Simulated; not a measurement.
BNH4OF2: several calculations on one system

## 1. Relaxation

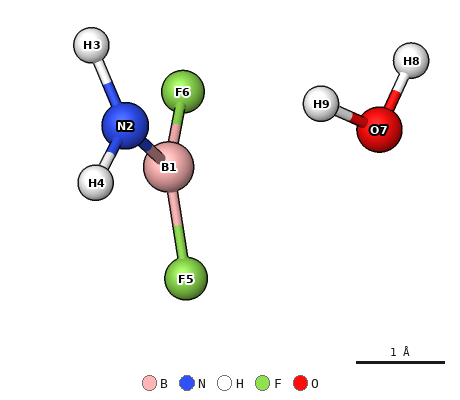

BNH4OF2, before the relaxation. A ball-and-stick model, seen from a free direction.

The run was meant to prepare an end point of a later path (reaction) calculation, from a guessed geometry; whether the relaxed structure still is that end point isn't judged here.

The calculation used an electronic-structure code, RHF/def2-SVP.

Input
```yaml
crystal:
  periodic: [false, false, false]
  atoms:
    - { symbol: B, position_ang: [0.065339, -0.258043, 0.278654] }
    - { symbol: "N", position_ang: [0.078003, -0.285931, 1.752738] }
    - { symbol: H, position_ang: [-0.716599, -0.636053, 2.248107] }
    - { symbol: H, position_ang: [0.940371, -0.361507, 2.251143] }
    - { symbol: F, position_ang: [1.17801, -0.125073, -0.397092] }
    - { symbol: F, position_ang: [-1.062883, -0.452558, -0.364491] }
    - { symbol: O, position_ang: [-0.361455, 2.312006, 0.4754] }
    - { symbol: H, position_ang: [-1.265983, 2.50969, 0.281916] }
    - { symbol: H, position_ang: [-0.364403, 1.89717, 1.351425] }
basis:
  gaussian: { orbitals: def2-SVP }
hamiltonian:
  xc: hf
relax:
  f_tol: 0.03
  max_steps: 50
output:
  orbitals: {}
```

Command:
```bash
dft run input.yaml --threads 1 --pin off --max-ram 2048MiB --backend cpu --events-out ev --progress --plain --runs-dir out
```

Q: What does the optimiser find from here?

A: Over 30 accepted moves (36 points after the start) the energy falls by 22.4 kJ/mol. The largest force component goes from 2.3 to 0.0033 eV/Å. The line search rejected the trial steps at points 13, 18, 20, 24, 30, 32 of the run, counted from 0. The forces were under the threshold at step 33 (counted from 0), but the run went on from there. The largest move after the best rigid fit is that of H9, 1.59 Å. Largest moves by element: H 1.59 Å, N 0.51 Å, F 0.49 Å, O 0.47 Å, B 0.27 Å. Among the contacts that change: B1–N2 1.474 → 1.389 Å, O7–H9 0.969 → 0.946 Å, B1–F5 1.309 → 1.323 Å. Among the angles between lasting bonds that change: F5–B1–F6 119.5° → 116.9°, B1–N2–H3 119.7° → 122.1°. Cost: 2.4 min on 1 thread of Intel(R) Xeon(R) Platinum 8259CL CPU @ 2.50GHz (Skylake/Cascade Lake), on a shared host, peak memory 0.18 GiB.

Step by step:

```
step  E − E(0), kJ/mol  largest force component, eV/Å      note
   0              0.00                         2.3366          
   1             -9.94                         1.2627          
   2             -9.95                         1.3188          
   3            -12.75                         0.6791          
   4            -13.55                         0.4182          
   5            -14.06                         0.3117          
   6            -14.20                         0.8416          
   7            -15.20                         0.2467          
   8            -15.60                         0.3143          
   9            -15.97                         0.3170          
  10            -16.42                         0.1559          
  11            -16.52                         0.3353          
  13            -16.53                         0.4359  rejected
  14            -16.79                         0.0932          
  15            -16.84                         0.4439          
  17            -17.43                         0.3202          
  18            -15.46                         1.4252  rejected
  20            -17.60                         0.6964  rejected
  21            -18.10                         0.0772          
  22            -18.31                         0.1424          
  24            -18.54                         0.6240  rejected
  25            -19.00                         0.1537          
  26            -19.37                         0.1061          
  28            -19.92                         0.7382          
  29            -21.75                         0.1171          
  31            -21.88                         0.0445          
  32            -21.82                         0.4980  rejected
  33            -22.09                         0.0274          
  35            -22.26                         0.2512          
  36            -22.37                         0.0033
```

Final geometry:

```xyz
9

B    -0.0015   -0.2311    0.5378
N     0.2681   -0.7541    1.7957
H    -0.4523   -1.1043    2.3902
H     1.1661   -0.6735    2.2227
F     0.9573    0.2748   -0.2205
F    -1.2111   -0.3010    0.0059
O    -0.7006    2.4768    0.7624
H    -0.0472    2.6471    0.0999
H    -1.4885    2.2649    0.2837
```

After the run, drawn alike:

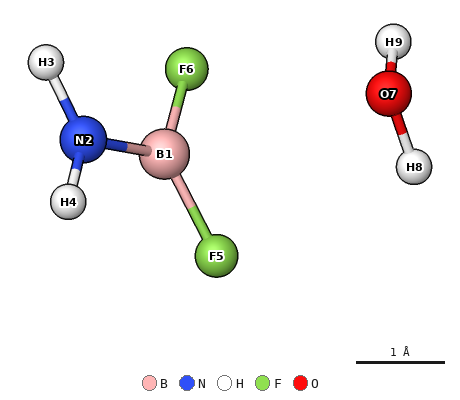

Limits of the set-up: the start holds two separate molecules, 2.3 Å apart at their closest, whose relative position is a soft coordinate and is computed without a dispersion correction; Hartree-Fock leaves out electron correlation.

## 2. Relaxation

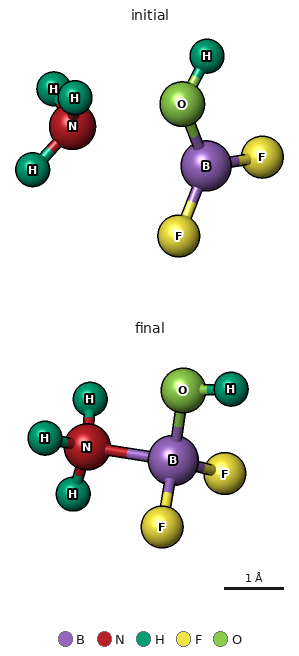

The structure of BNH₄OF₂ before (top) and after (bottom) a relaxation, at one scale.

Style: ball-and-stick. Shown at a tilt.

The run was meant to prepare an end point of a later path (reaction) calculation, from a guessed geometry; whether the relaxed structure still is that end point isn't judged here.

All numbers below come from RHF/def2-SVP. Settings: no spin polarisation; force threshold 0.03 eV/Å; at most 50 steps.

What changed between the two?

Answer. The energy falls by 0.450 eV in 20 accepted moves (22 points after the start). Largest force component: 1.1 eV/Å at the start, 0.0051 eV/Å at the end. The line search rejected the trial steps at points 13, 19 of the run, counted from 0. The largest moves after the best rigid fit, 0.78 Å, are those of H and F atoms. Largest moves by element: H 0.78 Å, F 0.78 Å, B 0.71 Å, O 0.58 Å, N 0.43 Å. Among the contacts that change: B–N 2.745 → 1.667 Å, B–F 1.305 → 1.372 Å, B–O 1.370 → 1.398 Å, H–N 1.027 → 1.007 Å. New bonds form, among them: B–N (2.74 → 1.67 Å). Among the angles between lasting bonds that change: F–B–F 119.3° → 111.3°, F–B–O 120.9° → 116.3°, F–B–O 119.4° → 116.3°.

Limits of the set-up: the start holds two separate molecules, 2.2 Å apart at their closest, whose relative position is a soft coordinate and is computed without a dispersion correction; Hartree-Fock leaves out electron correlation.

## 3. Path

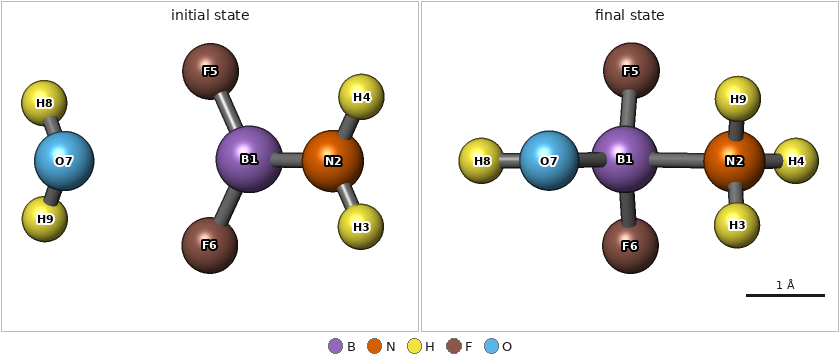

The two relaxed end points of a path for BNH4OF2, made up at the start of BNH2F2 and H₂O. The picture is a ball-and-stick view, seen face on.

The calculation used RHF/def2-SVP.

Set-up: 5 movable images; climbing image; force threshold 0.03 eV/Å; iteration limit 55.

Start:
```xyz
9

B    -0.1353   -0.2460    0.5316
N     0.2958   -0.7856    1.7365
H    -0.3415   -1.0586    2.4537
H     1.2576   -0.7923    2.0011
F     0.7225    0.1571   -0.3915
F    -1.4196   -0.1982    0.2168
O    -0.5186    2.5194    0.8099
H     0.0238    2.6197    0.0413
H    -1.3942    2.3842    0.4784
```

End:
```xyz
9

B    -0.2542    0.5591    0.2515
N     0.1352    0.0337    1.7844
H    -0.6909    0.0282    2.3611
H     0.5217   -0.8962    1.7534
F     0.9343    0.4964   -0.4316
F    -1.1430   -0.3812   -0.2061
O    -0.7705    1.8378    0.4814
H    -1.0532    2.2642   -0.3117
H     0.8110    0.6578    2.1954
```

What barrier does the band find between them, and by what path?

Answer. Forward barrier 1.14 eV, backward barrier 1.76 eV, with image 3 at the top; the reaction energy is −0.62 eV. Breaking: O7–H9 (0.95 → 1.17 at the top → 2.61 Å). Forming: B1–O7 (2.81 → 1.57 at the top → 1.40 Å), N2–H9 (3.81 → 1.34 at the top → 1.01 Å). The band is converged.

Energies of the converged images:

```json
{"image": "0", "path (Å)": "0.00", "E (eV)": "0.000"}
{"image": "1", "path (Å)": "1.24", "E (eV)": "0.045"}
{"image": "2", "path (Å)": "2.47", "E (eV)": "0.100"}
{"image": "3", "path (Å)": "3.71", "E (eV)": "1.136"}
{"image": "4", "path (Å)": "4.60", "E (eV)": "-0.489"}
{"image": "5", "path (Å)": "5.49", "E (eV)": "-0.598"}
{"image": "6", "path (Å)": "6.38", "E (eV)": "-0.622"}
```

The geometry at the top of the path:

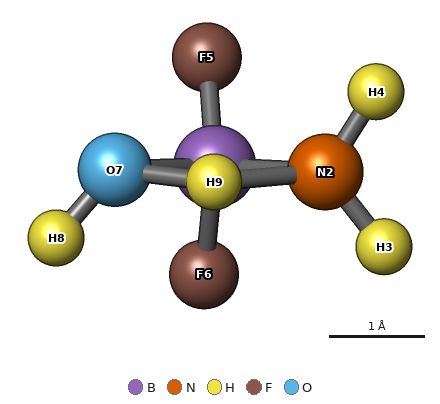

Limits of the set-up: the start holds two separate molecules, 2.6 Å apart at their closest, whose relative position is a soft coordinate and is computed without a dispersion correction; Hartree-Fock leaves out electron correlation.

The run took 6.5 min on 1 thread of Intel(R) Xeon(R) Platinum 8259CL CPU @ 2.50GHz (Skylake/Cascade Lake) (shared host), peak memory 0.18 GiB.
